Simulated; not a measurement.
# Si: a trial structure relaxed

Aim: relax a trial structure of Si and see where it ends.

Program: an electronic-structure code. Level of theory: DFT PBE, scalar-relativistic, plane waves, PAW. These are calculated values, not measurements.

### Step 1. The system as given

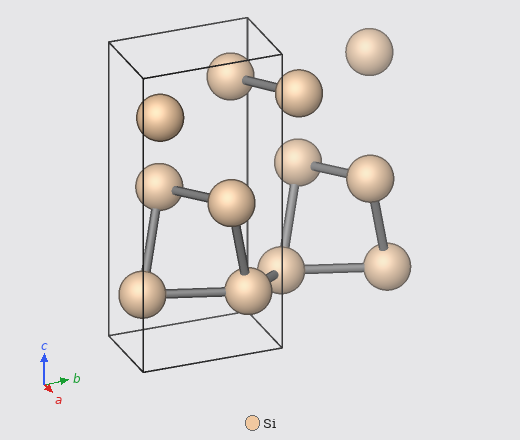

Start, viewed slightly off an axis; silicon light orange. 1×2×1 cells are drawn.

Coordinates:

```
CELL_PARAMETERS angstrom
3.86475 0.00000 0.00000
-1.93238 3.34697 0.00000
0.00000 0.00000 6.31753
ATOMIC_POSITIONS crystal
Si 0.16208 0.83792 0.83333
Si 0.16208 0.32416 0.50000
Si 0.67584 0.83792 0.16667
Si 0.83792 0.16208 0.83333
Si 0.83792 0.67584 0.50000
Si 0.32416 0.16208 0.16667
```

Recipe of the guess: 5-connected net of one element (P6_222, No. 180). Lengths come from tabulated atomic sizes and are only a guess.

### Step 2. The guess as it stands, on a coarse mesh

The input, input.yaml:

```yaml
crystal:
  lattice:
    - [3.86475066, 0.0, 0.0]
    - [-1.93237533, 3.34697225, 0.0]
    - [0.0, 0.0, 6.31752975]
  atoms:
    - { symbol: Si, position: [0.16207985, 0.83792015, 0.83333333] }
    - { symbol: Si, position: [0.16207985, 0.3241597, 0.5] }
    - { symbol: Si, position: [0.6758403, 0.83792015, 0.16666667] }
    - { symbol: Si, position: [0.83792015, 0.16207985, 0.83333333] }
    - { symbol: Si, position: [0.83792015, 0.6758403, 0.5] }
    - { symbol: Si, position: [0.3241597, 0.16207985, 0.16666667] }
basis:
  ecutwfc: 420
kpoints:
  mp_grid: { grid: [6, 6, 4] }
hamiltonian:
  xc: pbe
scf:
  occupations: { method: gaussian, width: 0.1 }
  lower_state_search: "off"
output:
  forces: true
  stress: true
  eigenvalues: true
```

Command:

```bash
$ dft run input.yaml --threads 1 --pin off --max-ram 2560MiB --backend cpu --events-out ev --progress --plain --runs-dir out
```

The log of the run:

```text
[... 28 lines left out ...]
SCF 1 converged in 6 iterations: F = -3809.406458 eV  dr2 = 8.37e-8
SCF converged after 6 iterations
Free energy (F): -3809.406458 eV
Harris-Foulkes:  -3809.406458 eV  (|F-HF|=1.87e-8)
Internal energy: -3809.395006 eV  (E = F + TS)
E sigma→0 (E₀):  -3809.400732 eV
Entropy (-TS):   -0.011452 eV (-1.909 meV/atom)
Fermi energy:    11.271899 eV
--- Per-component energies (eV) ---
  E_band       = 119.986813
  E_kinetic    = 273.418091
  E_local      = -44.552321  (includes V_loc(G=0)·N_el)
  E_nonlocal   = 162.381998
  E_hartree    = 21.360002
  E_xc         = -345.333798
  E_vxc        = -299.047398  (∫ρ·V_xc dr)
  E_paw        = -3077.077752  (= ΣΔE_a)
  E_vpaw       = -14.933857  (= ΣTr[D̂ρ^β])
  E_aug_tail   = 0.000038  (compensation charges beyond the density's cutoff)
  E_ewald      = -799.591266
  E_smearing   = -0.011452  (= −TS)
  E_closure    = -0.000000  (closes the sum)
  Σ components = -3809.406458   (vs F -3809.406458, Δ=0.00e0)
--- Forces (eV/Å), atoms counted from 1 ---
  atom   1  Si     1.42846399    -0.82472407     0.00000000
  atom   2  Si    -0.00000000     1.64944814     0.00000000
  atom   3  Si    -1.42846399    -0.82472407    -0.00000000
  atom   4  Si    -1.42846399     0.82472407     0.00000000
  atom   5  Si     0.00000000    -1.64944814     0.00000000
  atom   6  Si     1.42846399     0.82472407    -0.00000000
  max |Σ_I F_I| component: 2.22e-16 eV/Å
--- Stress (GPa, compression-positive) ---
       43.586762       0.000000       0.000000
       -0.000000      43.586762      -0.000000
       -0.000000      -0.000000      27.187771
  P = ⅓ Tr σ = 38.1204 GPa (381.204 kbar)
--- Band table (eV; the first three rows and the last of 21) ---
  k-point 0: bands = ["-4.0730", "-0.5684", "-0.5684", "6.2333", "7.6309", "7.6309", "8.7655", "8.7655", "8.7726", "8.7726", "10.3142", "10.4876", "10.4876", "10.5956", "10.8150", "12.2701", "12.2701", "14.2094"]
  k-point 1: bands = ["-3.8510", "-2.0889", "1.3535", "6.1737", "6.3944", "7.3962", "7.9192", "8.9086", "8.9646", "9.1063", "10.0024", "10.2773", "10.6561", "10.8582", "11.0460", "12.4032", "12.6982", "14.4435"]
  k-point 2: bands = ["-3.1873", "-3.1873", "3.6244", "3.6530", "6.8411", "6.8411", "7.8930", "9.1301", "9.4407", "9.4407", "9.5111", "9.5111", "10.4329", "10.8829", "11.4683", "11.4683", "15.3187", "15.3187"]
  k-point 20: bands = ["-0.3067", "-0.3067", "0.4062", "1.7976", "1.7976", "3.4808", "6.5377", "7.1880", "7.8942", "7.8942", "9.2620", "9.2620", "13.5815", "13.5815", "14.0939", "14.4931", "15.1123", "15.1123"]
```

It took 3 s on 1 thread of Arm Neoverse V1, shared host; peak memory 0.28 GiB.

From the probe: pressure 38.1 GPa, largest force 1.65 eV/Å, gap on this mesh none (metal). A cheap, loose relaxation comes first.

### Step 3. Rough relaxation on the coarse mesh

input.yaml: that of step 2 with these lines changed.

```diff
@@ -25 +25,6 @@
   eigenvalues: true
+relax:
+  adjacent_minimum: "off"
+  f_tol: 0.04
+  max_steps: 70
+  cell: { stress_tol: 0.4 }
```

Command:

```bash
$ dft run input.yaml --threads 1 --pin off --max-ram 2560MiB --backend cpu --events-out ev --progress --plain --runs-dir out
```

The log of the run:

```text
Warning: RAYON_NUM_THREADS=1 ignored (pool sized by the plan → 1); use --threads N
Engine: dft, aarch64-unknown-linux-gnu
Pseudopotentials: kind: paw
Pseudopotential: Si, paw, valence charge 4, recommended cutoff 420 eV (normal), Si.paw
Functional definition: PBE
  parameter kappa = 0.804
  parameter beta = 0.06672455060314922
  exchange = pbe_x(kappa = kappa, mu = beta*pi^2/3)
  correlation = pbe_c(beta = beta)
Crystal: 6 atoms, lattice volume = 81.719 Å³
Basis set: ecut = 420 eV, 1617 PW (Γ), exchange–correlation on 54×54×90 points (8 copies of the dense FFT grid, shifted against one another)
Bands: 18, of which v1, the nominal top of the filled ones, is band 12 counted from 1 (11 counted from 0)
Symmetry: 12 space group operations
Space group: P6222 (ITA 180), of the structure as read, at distance tolerance 4.3e-5 Å
k-points: 21 of 144 (time reversal used)
Non-local potential: Si, projectors of the file, l = 0: 2, l = 1: 2, l = 2: 2
PAW form: soft (Blöchl's): semilocal exchange-correlation on the pseudo side does not see the compensation charge
PAW one-centre angular grid: Si, 110 points (default); XC on 64 Gauss nodes
Initial density: superposition of atomic densities (neutral atoms: chi_scale 0, normalization atom), corrected by the library's trained network
Initial wavefunctions: pseudopotential atomic-orbital guess
Functional: x = pbe(κ = 0.804, μ = 0.2195149727645171), c = pbe(β = 0.06672455060314922)
SCF iter   1: F=—  HF=-3809.408010 eV  |F-HF|=—  |Δ(HF+E_count)|=         —  Δρ=5.70e-3  dr2=2.26e-2  ethr=1.77e-3  ⟨swp⟩=7.4  Hψ=2486  notcnv=0
preconditioner: auto → Kerker (q_TF=auto, 2.224 Å⁻¹)  [metal: Δε(μ)=0.090 eV  Ē_g=8.708 eV  σ=0.100 eV  W_gap=0.44  n_scr=22 (ndim 8)  ℏωp=20.1 eV  f_vac=0.000  D(μ)=2.27/eV (n_scr^D=22)]
SCF iter   2: F=—  HF=-3809.407084 eV  |F-HF|=—  |Δ(HF+E_count)|=   9.26e-4  Δρ=3.41e-3  dr2=8.58e-3  ethr=9.42e-5  ⟨swp⟩=1.0  Hψ=546  notcnv=0
SCF iter   3: F=—  HF=-3809.406442 eV  |F-HF|=—  |Δ(HF+E_count)|=   6.42e-4  Δρ=3.53e-4  dr2=1.29e-4  ethr=3.58e-5  ⟨swp⟩=2.9  Hψ=630  notcnv=0
SCF iter   4: F=—  HF=-3809.406431 eV  |F-HF|=—  |Δ(HF+E_count)|=   1.09e-5  Δρ=1.23e-4  dr2=1.51e-5  ethr=5.39e-7  ⟨swp⟩=2.5  Hψ=604  notcnv=0
SCF iter   5: F=—  HF=-3809.406458 eV  |F-HF|=—  |Δ(HF+E_count)|=   2.67e-5  Δρ=2.89e-5  dr2=7.92e-7  ethr=6.28e-8  ⟨swp⟩=2.6  Hψ=620  notcnv=0
SCF iter   6: F=-3809.406458 eV  HF=-3809.406458 eV  |F-HF|=1.88e-8  |Δ(HF+E_count)|=   3.85e-7  Δρ=9.47e-6  dr2=8.38e-8  ethr=4.17e-10  ⟨swp⟩=8.0  Hψ=1855  notcnv=0
SCF 1 converged in 6 iterations: F = -3809.406458 eV  dr2 = 8.38e-8
relax step   1: F+E_penalty+E_count = -3809.40645794 eV  Δ(F+E_penalty+E_count) = +0.000e0 eV  max|allowed force component| = 1.649e0 eV/Å  Δτ_max = 0.0000 Å  P = +38.120 GPa  Ω = 81.719 Å³  (6 SCF iters, dr2 threshold 1.00e-7 eV, accepted)
Crystal: 6 atoms, lattice volume = 92.814 Å³
Basis set: ecut = 420 eV, 1797 PW (Γ), exchange–correlation on 54×54×90 points (8 copies of the dense FFT grid, shifted against one another)
Initial density: handed on by an earlier stage of this run
Initial wavefunctions: those handed on with the density
iter 1 solved again at ethr=3.09e-4 eV; its pass at ethr=3.10e-3 eV (dr2=7.42e-2 eV) is discarded
SCF iter   1: F=—  HF=-3811.337786 eV  |F-HF|=—  |Δ(HF+E_count)|=         —  Δρ=7.56e-3  dr2=7.21e-2  ethr=3.09e-4  ⟨swp⟩=1.0  Hψ=2667  notcnv=0
preconditioner: auto → Resta (q_TF=auto, 2.178 Å⁻¹)  ε∞=6.4  [insulator: Δε(μ)=0.103 eV  Ē_g=8.114 eV  σ=0.100 eV  W_gap=0.53  n_scr=22 (ndim 8)  ℏωp=18.9 eV  f_vac=0.000  D(μ)=1.42/eV (n_scr^D=2)  ε∞_Penn≈6.4]
SCF iter   2: F=—  HF=-3811.315358 eV  |F-HF|=—  |Δ(HF+E_count)|=   2.24e-2  Δρ=4.23e-3  dr2=2.17e-2  ethr=3.00e-4  ⟨swp⟩=1.0  Hψ=378  notcnv=0
SCF iter   3: F=—  HF=-3811.308267 eV  |F-HF|=—  |Δ(HF+E_count)|=   7.09e-3  Δρ=5.67e-4  dr2=3.66e-4  ethr=9.03e-5  ⟨swp⟩=2.6  Hψ=653  notcnv=0
SCF iter   4: F=—  HF=-3811.308445 eV  |F-HF|=—  |Δ(HF+E_count)|=   1.78e-4  Δρ=9.42e-5  dr2=1.21e-5  ethr=1.52e-6  ⟨swp⟩=2.7  Hψ=638  notcnv=0
SCF iter   5: F=—  HF=-3811.308448 eV  |F-HF|=—  |Δ(HF+E_count)|=   3.61e-6  Δρ=2.82e-5  dr2=7.94e-7  ethr=5.06e-8  ⟨swp⟩=2.4  Hψ=635  notcnv=0
SCF iter   6: F=-3811.308449 eV  HF=-3811.308449 eV  |F-HF|=5.61e-9  |Δ(HF+E_count)|=   6.51e-7  Δρ=3.09e-6  dr2=9.03e-9  ethr=2.50e-9  ⟨swp⟩=5.9  Hψ=1866  notcnv=0
SCF 2 converged in 6 iterations: F = -3811.308449 eV  dr2 = 9.03e-9
relax step   2: F+E_penalty+E_count = -3811.30844890 eV  Δ(F+E_penalty+E_count) = -1.902e0 eV  max|allowed force component| = 5.581e-1 eV/Å  Δτ_max = 0.0144 Å  P = +14.326 GPa  Ω = 92.814 Å³  energy of the carried Pulay correction = -2.445e-3 eV  (6 SCF iters, dr2 threshold 6.00e-7 eV, accepted)
Crystal: 6 atoms, lattice volume = 101.144 Å³
Basis set: ecut = 420 eV, 1961 PW (Γ), exchange–correlation on 54×54×90 points (8 copies of the dense FFT grid, shifted against one another)
iter 1 solved again at ethr=1.20e-4 eV; its pass at ethr=3.10e-3 eV (dr2=2.87e-2 eV) is discarded
SCF iter   1: F=—  HF=-3811.788190 eV  |F-HF|=—  |Δ(HF+E_count)|=         —  Δρ=4.46e-3  dr2=2.85e-2  ethr=1.20e-4  ⟨swp⟩=1.0  Hψ=2641  notcnv=0
preconditioner: auto → Kerker (q_TF=auto, 2.147 Å⁻¹)  [metal: Δε(μ)=0.058 eV  Ē_g=7.739 eV  σ=0.100 eV  W_gap=0.32  n_scr=22 (ndim 8)  ℏωp=18.1 eV  f_vac=0.000  D(μ)=2.41/eV (n_scr^D=22)]
SCF iter   2: F=—  HF=-3811.780948 eV  |F-HF|=—  |Δ(HF+E_count)|=   7.24e-3  Δρ=2.72e-3  dr2=1.10e-2  ethr=1.19e-4  ⟨swp⟩=1.0  Hψ=378  notcnv=0
SCF iter   3: F=—  HF=-3811.777761 eV  |F-HF|=—  |Δ(HF+E_count)|=   3.19e-3  Δρ=4.03e-4  dr2=2.35e-4  ethr=4.58e-5  ⟨swp⟩=2.4  Hψ=636  notcnv=0
SCF iter   4: F=—  HF=-3811.777865 eV  |F-HF|=—  |Δ(HF+E_count)|=   1.04e-4  Δρ=7.98e-5  dr2=9.10e-6  ethr=9.81e-7  ⟨swp⟩=2.8  Hψ=648  notcnv=0
SCF iter   5: F=-3811.777872 eV  HF=-3811.777871 eV  |F-HF|=5.14e-7  |Δ(HF+E_count)|=   6.42e-6  Δρ=2.32e-5  dr2=5.31e-7  ethr=2.50e-9  ⟨swp⟩=4.5  Hψ=2112  notcnv=0
SCF 3 converged in 5 iterations: F = -3811.777872 eV  dr2 = 5.31e-7
relax step   3: F+E_penalty+E_count = -3811.77787194 eV  Δ(F+E_penalty+E_count) = -4.694e-1 eV  max|allowed force component| = 1.943e-1 eV/Å  Δτ_max = 0.0063 Å  P = +3.600 GPa  Ω = 101.144 Å³  energy of the carried Pulay correction = -4.087e-3 eV  (5 SCF iters, dr2 threshold 6.00e-7 eV, accepted)
Crystal: 6 atoms, lattice volume = 105.530 Å³
Basis set: ecut = 420 eV, 2045 PW (Γ), exchange–correlation on 54×54×90 points (8 copies of the dense FFT grid, shifted against one another)
iter 1 solved again at ethr=2.85e-5 eV; its pass at ethr=3.10e-3 eV (dr2=6.83e-3 eV) is discarded
SCF iter   1: F=—  HF=-3811.827080 eV  |F-HF|=—  |Δ(HF+E_count)|=         —  Δρ=1.95e-3  dr2=6.84e-3  ethr=2.85e-5  ⟨swp⟩=1.5  Hψ=2551  notcnv=0
preconditioner: auto → Resta (q_TF=auto, 2.132 Å⁻¹)  ε∞=6.5  [insulator: Δε(μ)=0.134 eV  Ē_g=7.559 eV  σ=0.100 eV  W_gap=0.60  n_scr=22 (ndim 8)  ℏωp=17.7 eV  f_vac=0.000  D(μ)=2.48/eV (n_scr^D=22)  ε∞_Penn≈6.5]
SCF iter   2: F=—  HF=-3811.825216 eV  |F-HF|=—  |Δ(HF+E_count)|=   1.86e-3  Δρ=1.08e-3  dr2=1.97e-3  ethr=2.85e-5  ⟨swp⟩=1.0  Hψ=378  notcnv=0
SCF iter   3: F=—  HF=-3811.824663 eV  |F-HF|=—  |Δ(HF+E_count)|=   5.53e-4  Δρ=1.67e-4  dr2=3.67e-5  ethr=8.23e-6  ⟨swp⟩=2.8  Hψ=655  notcnv=0
SCF iter   4: F=—  HF=-3811.824653 eV  |F-HF|=—  |Δ(HF+E_count)|=   1.07e-5  Δρ=3.23e-5  dr2=2.20e-6  ethr=1.53e-7  ⟨swp⟩=2.3  Hψ=610  notcnv=0
SCF iter   5: F=-3811.824653 eV  HF=-3811.824653 eV  |F-HF|=7.30e-8  |Δ(HF+E_count)|=   1.99e-7  Δρ=9.91e-6  dr2=1.24e-7  ethr=2.50e-9  ⟨swp⟩=6.8  Hψ=1967  notcnv=0
SCF 4 converged in 5 iterations: F = -3811.824653 eV  dr2 = 1.24e-7
relax step   4: F+E_penalty+E_count = -3811.82465285 eV  Δ(F+E_penalty+E_count) = -4.678e-2 eV  max|allowed force component| = 8.415e-3 eV/Å  Δτ_max = 0.0064 Å  P = -0.275 GPa  Ω = 105.530 Å³  energy of the carried Pulay correction = -4.894e-3 eV  (5 SCF iters, dr2 threshold 6.00e-7 eV, accepted)
Crystal: 6 atoms, lattice volume = 105.243 Å³
iter 1 solved again at ethr=1.72e-7 eV; its pass at ethr=3.10e-3 eV (dr2=4.13e-5 eV) is discarded
SCF iter   1: F=—  HF=-3811.825230 eV  |F-HF|=—  |Δ(HF+E_count)|=         —  Δρ=2.23e-4  dr2=5.12e-5  ethr=1.72e-7  ⟨swp⟩=2.0  Hψ=2456  notcnv=0
preconditioner: auto → Resta (q_TF=auto, 2.133 Å⁻¹)  ε∞=6.5  [insulator: Δε(μ)=0.135 eV  Ē_g=7.574 eV  σ=0.100 eV  W_gap=0.56  n_scr=22 (ndim 8)  ℏωp=17.7 eV  f_vac=0.000  D(μ)=2.35/eV (n_scr^D=22)  ε∞_Penn≈6.5]
SCF iter   2: F=—  HF=-3811.825187 eV  |F-HF|=—  |Δ(HF+E_count)|=   4.25e-5  Δρ=1.28e-4  dr2=1.73e-5  ethr=1.72e-7  ⟨swp⟩=1.0  Hψ=378  notcnv=0
SCF iter   3: F=-3811.825183 eV  HF=-3811.825182 eV  |F-HF|=4.76e-8  |Δ(HF+E_count)|=   4.89e-6  Δρ=1.10e-5  dr2=1.94e-7  ethr=1.73e-9  ⟨swp⟩=3.8  Hψ=1861  notcnv=0
SCF 5 converged in 3 iterations: F = -3811.825183 eV  dr2 = 1.94e-7
relax step   5: F+E_penalty+E_count = -3811.82518253 eV  Δ(F+E_penalty+E_count) = -5.297e-4 eV  max|allowed force component| = 1.532e-3 eV/Å  Δτ_max = 0.0005 Å  P = -0.015 GPa  Ω = 105.243 Å³  energy of the carried Pulay correction = -4.842e-3 eV  (3 SCF iters, dr2 threshold 4.16e-7 eV, accepted)
Basis set: ecut = 420 eV, 2045 PW (Γ), exchange–correlation on 60×60×96 points (8 copies of the dense FFT grid, shifted against one another)
Initial wavefunctions: pseudopotential atomic-orbital guess (no wavefunctions were taken with the density)
iter 1 solved again at ethr=1.34e-7 eV; its pass at ethr=3.10e-3 eV (dr2=3.21e-5 eV) is discarded
SCF iter   1: F=—  HF=-3811.842095 eV  |F-HF|=—  |Δ(HF+E_count)|=         —  Δρ=2.78e-4  dr2=7.86e-6  ethr=1.34e-7  ⟨swp⟩=3.1  Hψ=3436  notcnv=0
SCF iter   2: F=—  HF=-3811.842153 eV  |F-HF|=—  |Δ(HF+E_count)|=   5.75e-5  Δρ=1.47e-4  dr2=2.38e-6  ethr=3.27e-8  ⟨swp⟩=2.9  Hψ=662  notcnv=0
SCF iter   3: F=—  HF=-3811.842182 eV  |F-HF|=—  |Δ(HF+E_count)|=   2.89e-5  Δρ=4.20e-6  dr2=1.53e-8  ethr=9.93e-9  ⟨swp⟩=2.0  Hψ=638  notcnv=0
SCF iter   4: F=-3811.842182 eV  HF=-3811.842182 eV  |F-HF|=8.69e-10  |Δ(HF+E_count)|=   1.24e-8  Δρ=8.33e-7  dr2=1.06e-9  ethr=1.60e-11  ⟨swp⟩=5.9  Hψ=1641  notcnv=0
SCF 6 converged in 4 iterations: F = -3811.842182 eV  dr2 = 1.06e-9
relax step   6: F+E_penalty+E_count = -3811.84218168 eV  Δ(F+E_penalty+E_count) = -1.700e-2 eV  max|allowed force component| = 8.390e-4 eV/Å  Δτ_max = 0.0000 Å  P = +0.161 GPa  Ω = 105.243 Å³  stress off target by 1.86e-1 GPa  SCF on the basis re-selected at this cell (its energy is not comparable with the rows above)  (4 SCF iters)
basis re-selected at this cell: Δ(F+E_penalty+E_count) = -1.700e-2 eV, ΔP = +0.176 GPa vs the last step (what re-selecting the basis moved, of the pressure what is left beyond the Pulay correction that the steps carried, after the strain that the cell walked since its last selection, with what the two solves' SCF thresholds leave and, on support functions, any second-order correction that the steps lacked; it is no measure of the basis error at this ecutwfc). The dense FFT grid was sized anew with the basis: this SCF ran on 30×30×48 points, the steps before it on 27×27×45, so part of this shift can come from that change (see relax.cell in the input reference). This SCF's stress stands 1.86e-1 GPa from its target on what of the cell is left free (relax.cell.stress_tol is 4.00e-1 GPa) and its largest allowed force component is 8.39e-4 eV/Å (relax.f_tol is 4.00e-2 eV/Å): within both
SCF converged after 4 iterations
Free energy (F): -3811.842182 eV
Harris-Foulkes:  -3811.842182 eV  (|F-HF|=8.69e-10)
Internal energy: -3811.830414 eV  (E = F + TS)
E sigma→0 (E₀):  -3811.836298 eV
Entropy (-TS):   -0.011768 eV (-1.961 meV/atom)
Fermi energy:    8.080773 eV
--- Per-component energies (eV) ---
  E_band       = 63.071592
  E_kinetic    = 241.051678
  E_local      = -90.673857  (includes V_loc(G=0)·N_el)
  E_nonlocal   = 154.083107
  E_hartree    = 26.445880
  E_xc         = -332.181773
  E_vxc        = -281.766784  (∫ρ·V_xc dr)
  E_paw        = -3074.147331  (= ΣΔE_a)
  E_vpaw       = -12.514117  (= ΣTr[D̂ρ^β])
  E_aug_tail   = 0.000040  (compensation charges beyond the density's cutoff)
  E_ewald      = -736.408160
  E_smearing   = -0.011768  (= −TS)
  E_closure    = 0.000000  (closes the sum)
  Σ components = -3811.842182   (vs F -3811.842182, Δ=0.00e0)
--- Forces (eV/Å), atoms counted from 1 ---
  atom   1  Si     0.00072662    -0.00041952     0.00000000
  atom   2  Si     0.00000000     0.00083903    -0.00000000
  atom   3  Si    -0.00072662    -0.00041952    -0.00000000
  atom   4  Si    -0.00072662     0.00041952     0.00000000
  atom   5  Si     0.00000000    -0.00083903    -0.00000000
  atom   6  Si     0.00072662     0.00041952    -0.00000000
  max |Σ_I F_I| component: 8.33e-17 eV/Å
--- Stress (GPa, compression-positive) ---
        0.148476       0.000000      -0.000000
        0.000000       0.148476       0.000000
       -0.000000       0.000000       0.185961
  P = ⅓ Tr σ = 0.1610 GPa (1.610 kbar)
--- Band table (eV; the first three rows and the last of 21) ---
  k-point 0: bands = ["-5.1297", "-2.1602", "-2.1602", "4.0493", "4.9685", "4.9685", "5.0502", "5.0502", "5.9034", "5.9034", "6.9736", "7.0803", "7.5083", "7.5083", "7.7742", "9.1158", "9.1158", "9.6544"]
  k-point 1: bands = ["-4.9410", "-3.4453", "-0.5573", "3.6411", "4.1831", "4.9180", "4.9601", "5.2089", "5.3595", "6.2353", "6.6855", "6.7683", "7.7717", "7.7792", "8.2262", "9.0774", "9.1165", "10.5401"]
  k-point 2: bands = ["-4.3771", "-4.3771", "0.9258", "1.9576", "4.5408", "4.5408", "4.9611", "5.1806", "5.9332", "5.9332", "6.3935", "6.3935", "7.8760", "7.9654", "8.2564", "8.2564", "11.4476", "11.4476"]
  k-point 20: bands = ["-1.9462", "-1.9462", "-1.6972", "-0.2132", "-0.2132", "1.4945", "4.5215", "4.5846", "4.9519", "4.9519", "6.6141", "6.6141", "10.1383", "10.2340", "10.2340", "10.4524", "11.4468", "11.4468"]
--- Relaxed structure (5 steps of the walk, 5 accepted, 1 SCFs on fresh bases) ---
  F+E_penalty+E_count = -3811.84218168 eV   max|allowed force component| = 8.390e-4 eV/Å   (the final SCF, on the basis selected at the relaxed cell)
  cell:  # Å, volume = 105.2432 Å³
    - [4.2307610512451745, -1.8295757420074083e-32, 0.0]
    - [-2.1153805256225873, 3.663946547720078, -3.1689181414523593e-33]
    - [-3.588867753186159e-32, -4.486084691482699e-33, 6.789323560340641]
  atoms:
    - { symbol: Si, position: [0.16622259011076962, 0.8337774098892305, 0.8333333333333333] }
    - { symbol: Si, position: [0.1662225901107695, 0.332445180221539, 0.5] }
    - { symbol: Si, position: [0.667554819778461, 0.8337774098892305, 0.16666666666666663] }
    - { symbol: Si, position: [0.8337774098892302, 0.1662225901107695, 0.8333333333333333] }
    - { symbol: Si, position: [0.8337774098892303, 0.667554819778461, 0.5] }
    - { symbol: Si, position: [0.332445180221539, 0.1662225901107695, 0.16666666666666663] }
```

Wall time 22 s (1 thread of Arm Neoverse V1, shared host); peak memory 0.32 GiB.

Step by step:

```
step  E - E(step 1) (eV/cell)  largest force component (eV/Å)  pressure (GPa)  volume (Å³)
   1                   0.0000                          1.6494           38.12        81.72
   2                  -1.9020                          0.5581           14.33        92.81
   3                  -2.3714                          0.1943            3.60       101.14
   4                  -2.4182                          0.0084           -0.27       105.53
   5                  -2.4187                          0.0015           -0.01       105.24
   6                  -2.4357                          0.0008            0.16       105.24
```

Step 1 is the start. Step 6 repeats the geometry before it on a plane-wave basis chosen anew for that cell, so its energy need not be comparable with the rows above.

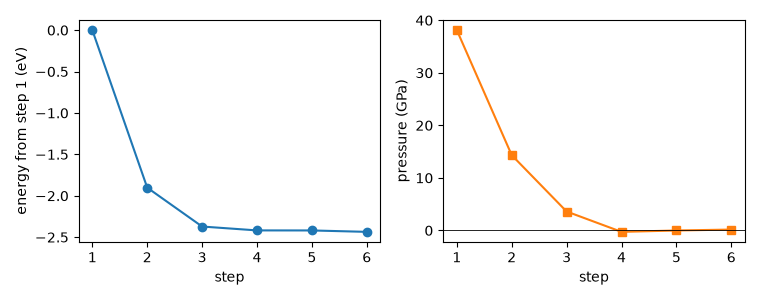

Energy and pressure along the relaxation.

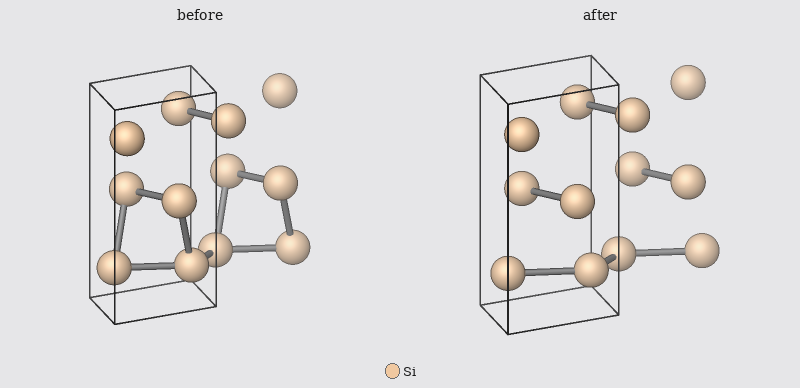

Before and after, at one scale.

|  | before | after | change |
| --- | --- | --- | --- |
| a (Å) | 3.865 | 4.231 | +9.5 % |
| b (Å) | 3.865 | 4.231 | +9.5 % |
| c (Å) | 6.318 | 6.789 | +7.5 % |
| volume (Å³/atom) | 13.62 | 17.54 | +28.8 % |
| shortest distance (Å) | 2.170 | 2.436 | +12.3 % |
| space group (0.01 Å) | P6_222 | P6_222 | same |

The run keeps the 12 symmetry operations of the start, so it could not have lowered the symmetry.

(Part 1 of 2 ends here.)
